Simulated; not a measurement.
Consider CH5FSi···CH4···HF.

```
atom    x (Å)    y (Å)    z (Å)
  Si  -0.8042   1.4052  -0.7213
   C   0.6841  -2.3539  -0.4942
   H  -1.1548   0.1984  -1.5342
   H  -1.3820   2.6508  -1.3213
   C  -1.1480   1.2114   1.1214
   H   1.7956   0.8691   0.2605
   F   0.9169   1.5927  -0.8713
   H   1.2047  -1.5583   0.0436
   F   1.9775   0.3548   1.0561
   H   1.1011  -3.3198  -0.2002
   H  -0.3811  -2.3350  -0.2478
   H   0.8100  -2.2208  -1.5717
   H  -2.0909   0.6825   1.2911
   H  -1.1976   2.1849   1.6165
   H  -0.3313   0.6380   1.5728
```

All numbers below come from UKS PBE0/6-31G.

> What will maps of the electron density and electron localisation function show?

Si–F (1.74 Å): the density is about 0.7 e/Å³ at the midpoint; the ELF peaks at about 0.80 in the valence shell of F, 0.6 Å from its nucleus, and is about 0.45 at the midpoint.
C–Si (1.88 Å): ρ at the midpoint is about 0.84 e/Å³; the ELF peaks at about 0.95 between the atoms; a shared electron pair.

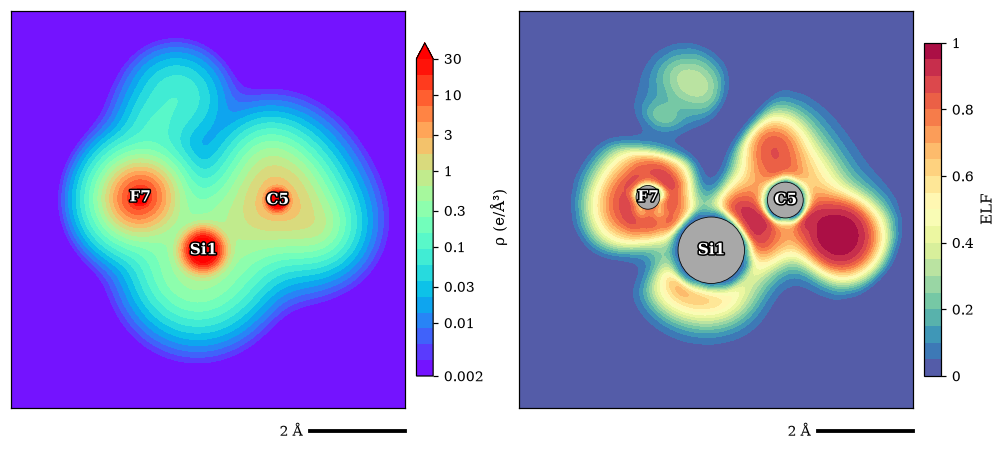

Computed electron density and electron localisation function on the plane of atoms C5, Si1 and F7, in this order. Grey discs cover the atomic cores in the ELF map. 

Run time: the PBE0/6-31G relaxation behind this (15 atoms in its input) took 29 s of wall time on 2 threads of Arm Neoverse V2, with a peak memory of 0.23 GiB. The command was `dft run input.yaml --threads 2 --pin off --max-ram 3072MiB --backend cpu --events-out ev --progress --plain --runs-dir out`. The host was shared with other jobs. The program was a development build.
